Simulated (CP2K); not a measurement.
# CH4F2Si (SMILES C[SiH](F)F): AM1

What is the vertical singlet–triplet gap of CH4F2Si at AM1? 

The calculation is run with CP2K 2026.2.

3 further runs of the same task are left out: 3 set aside as unsound or not needed.

### Step 1. The molecule

CH4F2Si: 8 atoms, total charge 0, spin state singlet. SMILES: `C[SiH](F)F`. The coordinates come from a PBE0-D4/def2-TZVP relaxation.

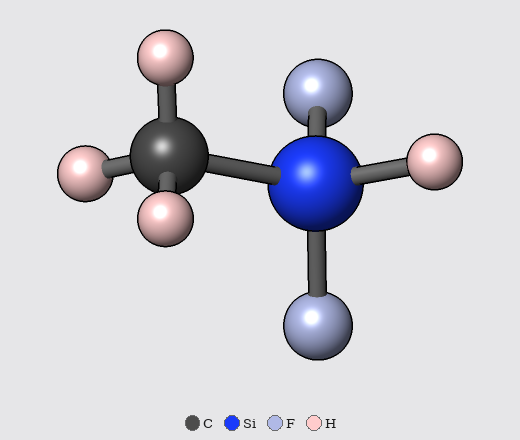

The structure, seen from a chosen angle (carbon dark grey, silicon blue, fluorine light blue, hydrogen pink).

### Step 2. The energy at AM1

molecule.inp reads:

```
&FORCE_EVAL
   METHOD QS
   &DFT
      CHARGE 0
      MULTIPLICITY 1
      &QS
         METHOD AM1
         EPS_DEFAULT 1.0E-10
         &SE
            &COULOMB
               CUTOFF [angstrom] 50
               RC_RANGE [angstrom] 0
            &END COULOMB
            &EXCHANGE
               CUTOFF [angstrom] 50
               RC_RANGE [angstrom] 0
            &END EXCHANGE
         &END SE
      &END QS
      &POISSON
         PERIODIC NONE
         POISSON_SOLVER ANALYTIC
      &END POISSON
      &SCF
         SCF_GUESS ATOMIC
         EPS_SCF 1.0E-07
         MAX_SCF 150
         ADDED_MOS 2
         &DIAGONALIZATION
            ALGORITHM STANDARD
         &END DIAGONALIZATION
         &MIXING
            METHOD DIRECT_P_MIXING
            ALPHA 0.4
         &END MIXING
      &END SCF
      &PRINT
         &MOMENTS
            PERIODIC F
            REFERENCE COM
            MAX_MOMENT 1
         &END MOMENTS
         &MO ON
            ENERGIES T
            OCCUPATION_NUMBERS T
            NDIGITS 6
            &EACH
               QS_SCF 0
            &END EACH
            ADD_LAST NUMERIC
         &END MO
         &HIRSHFELD OFF
         &END HIRSHFELD
      &END PRINT
   &END DFT
   &SUBSYS
      &CELL
         ABC [angstrom] 13.4 13.4 12.6
         PERIODIC NONE
      &END CELL
      &COORD
         C     -0.387100     0.881700    -0.174700
         Si     0.329300    -0.775200     0.180600
         F      1.916300    -0.678300     0.226700
         F     -0.035400    -1.783900    -0.994000
         H     -0.013400     1.269000    -1.125400
         H     -0.122700     1.591000     0.613300
         H     -1.476800     0.824400    -0.231400
         H     -0.118100    -1.385700     1.449000
      &END COORD
      &TOPOLOGY
         &CENTER_COORDINATES
         &END CENTER_COORDINATES
      &END TOPOLOGY
   &END SUBSYS
&END FORCE_EVAL
&GLOBAL
   PROJECT_NAME molecule
   RUN_TYPE ENERGY
   PRINT_LEVEL MEDIUM
&END GLOBAL
```

Started as:

```sh
$ OMP_NUM_THREADS=1 cp2k.psmp -i molecule.inp -o molecule.out
```

Standard output:

```text
CP2K| version string:                                       CP2K version 2026.2
[...]
 GLOBAL| Method name                                                        CP2K
[...]
 GLOBAL| Run type                                                         ENERGY
[...]
                             - Atoms:                                          8
[...]
                             - Spherical basis functions:                     20
[...]
 Number of electrons:                                                         26
[...]
     1 P_Mix/Diag. 0.40E+00    0.0     0.86451177       -40.8309400237 -4.08E+01
[...]
    18 DIIS/Diag.  0.52E-07    0.0     0.00000006       -45.6160308209 -5.68E-14
  *** SCF run converged in    18 steps ***
  Core-core repulsion energy [eV]:                           1580.56052190418654
  Core Hamiltonian energy [eV]:                             -2083.43379947806989
  Two-electron integral energy [eV]:                        -1476.80409421039644
  Electronic energy [eV]:                                   -2821.83584658326799
  Total energy [eV]:                                        -1241.27532467908145
  Atomic reference energy [eV]:                              1232.77085732109981
  Heat of formation [kcal/mol]:                              -196.11769183192277
[...]
 SE_DIPOLE| Moment [Debye]          1.14979929      -1.19355460      -0.75731168
 SE_DIPOLE| Derivative [a.u.]       0.00000000       0.00000000       0.00000000
 ENERGY| Total FORCE_EVAL ( QS ) energy [hartree]            -45.616030820865774
[...]
```

Wall time 0.22 s (1 thread of Arm Neoverse V2, shared host).

### Step 3. The triplet

qs.inp reads:

```
&GLOBAL
  PROJECT_NAME qs
  RUN_TYPE ENERGY
  PRINT_LEVEL MEDIUM
&END

&FORCE_EVAL
  METHOD QUICKSTEP
  &DFT
    MULTIPLICITY 3
    UKS T
    &QS
      METHOD AM1
      EPS_DEFAULT 1.0E-10
      &SE
        &COULOMB
          CUTOFF [angstrom] 50
          RC_RANGE [angstrom] 0
        &END
        &EXCHANGE
          CUTOFF [angstrom] 50
          RC_RANGE [angstrom] 0
        &END
      &END
    &END
    &POISSON
      PERIODIC NONE
      POISSON_SOLVER ANALYTIC
    &END
    &SCF
      SCF_GUESS ATOMIC
      EPS_SCF 1.0E-07
      MAX_SCF 150
      ADDED_MOS 2
      &DIAGONALIZATION
        ALGORITHM STANDARD
      &END
      &MIXING
        METHOD DIRECT_P_MIXING
        ALPHA 0.4
      &END
    &END
    &PRINT
      &MOMENTS
        PERIODIC F
        REFERENCE COM
        MAX_MOMENT 1
      &END
      &MO ON
        ENERGIES T
        OCCUPATION_NUMBERS T
        NDIGITS 6
        &EACH
          QS_SCF 0
        &END
        ADD_LAST NUMERIC
      &END
      &HIRSHFELD OFF
      &END
    &END
  &END
  &SUBSYS
    &CELL
      ABC 13.4 13.4 12.6
      PERIODIC NONE
    &END
    &COORD
      C     -0.387100     0.881700    -0.174700
      Si     0.329300    -0.775200     0.180600
      F      1.916300    -0.678300     0.226700
      F     -0.035400    -1.783900    -0.994000
      H     -0.013400     1.269000    -1.125400
      H     -0.122700     1.591000     0.613300
      H     -1.476800     0.824400    -0.231400
      H     -0.118100    -1.385700     1.449000
    &END
    &TOPOLOGY
      &CENTER_COORDINATES
      &END
    &END
  &END
&END
```

Started as:

```sh
$ OMP_NUM_THREADS=1 cp2k.psmp -i qs.inp > qs.out 2>&1
```

Standard output:

```text
CP2K| version string:                                       CP2K version 2026.2
[...]
 GLOBAL| Method name                                                        CP2K
[...]
 GLOBAL| Run type                                                         ENERGY
[...]
                             - Atoms:                                          8
[...]
                             - Spherical basis functions:                     20
[...]
 Number of electrons:                                                         14
[...]
     1 P_Mix/Diag. 0.40E+00    0.0     0.42750944       -40.8309400237 -4.08E+01
[...]
    28 DIIS/Diag.  0.69E-07    0.0     0.00000010       -45.4496082243 -3.62E-13
  *** SCF run converged in    28 steps ***
  Core-core repulsion energy [eV]:                           1580.56052190418654
  Core Hamiltonian energy [eV]:                             -2072.58978208808367
  Two-electron integral energy [eV]:                        -1489.43495067410799
  Electronic energy [eV]:                                   -2817.30725742513778
  Total energy [eV]:                                        -1236.74673552095123
  Atomic reference energy [eV]:                              1232.77085732109981
  Heat of formation [kcal/mol]:                               -91.68593666573537
[...]
 SE_DIPOLE| Moment [Debye]          1.56629741      -2.52125494      -0.22072879
 SE_DIPOLE| Derivative [a.u.]       0.00000000       0.00000000       0.00000000
 ENERGY| Total FORCE_EVAL ( QS ) energy [hartree]            -45.449608224278904
[...]
```

It took 0.24 s on 1 thread of Arm Neoverse V2, shared host.

### Step 4. Summary of results

At AM1:

| quantity | value |
| --- | --- |
| singlet: total energy | -45.61603 Eh |
| singlet: dipole moment | 1.82 D |
| singlet: HOMO energy | -11.38 eV |
| singlet: LUMO energy | 1.26 eV |
| singlet: HOMO–LUMO gap | 12.64 eV |
| singlet: heat of formation | -196.1 kcal/mol |
| triplet: total energy | -45.44961 Eh |
| triplet: dipole moment | 2.98 D |
| triplet: HOMO energy (highest over α and β) | -7.16 eV |
| triplet: LUMO energy (lowest over α and β) | -3.19 eV |
| triplet: heat of formation | -91.7 kcal/mol |
| vertical energy of the triplet above the singlet | 4.529 eV |

In words: At this shape the triplet lies 4.53 eV (104 kcal/mol) above the singlet.
